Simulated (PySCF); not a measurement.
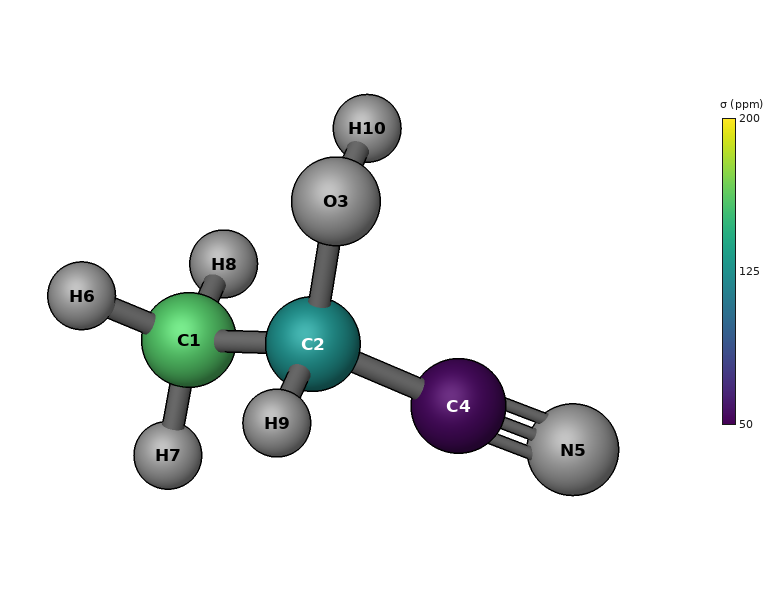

Atoms are coloured by their isotropic NMR shieldings (C only, the others grey). The geometry was computed by an optimisation with PBE0-D3(BJ)/def2-SVP. No frequency run is at hand to confirm it as a minimum. Properties computed with GIAO PBE0/pcSseg-1 NMR shielding, non-relativistic, IEF-PCM dimethylsulfoxide (PySCF 2.14.0).

Give the isotropic NMR shieldings of the C atoms atom by atom.

| atom | σ (ppm) |
| --- | --- |
| C1 | 160.1 |
| C2 | 125.3 |
| C4 | 54.1 |

The PBE0/pcSseg-1 NMR shielding run behind this (10 atoms in its input) took 8.5 s of wall time on one thread (processor not recorded).
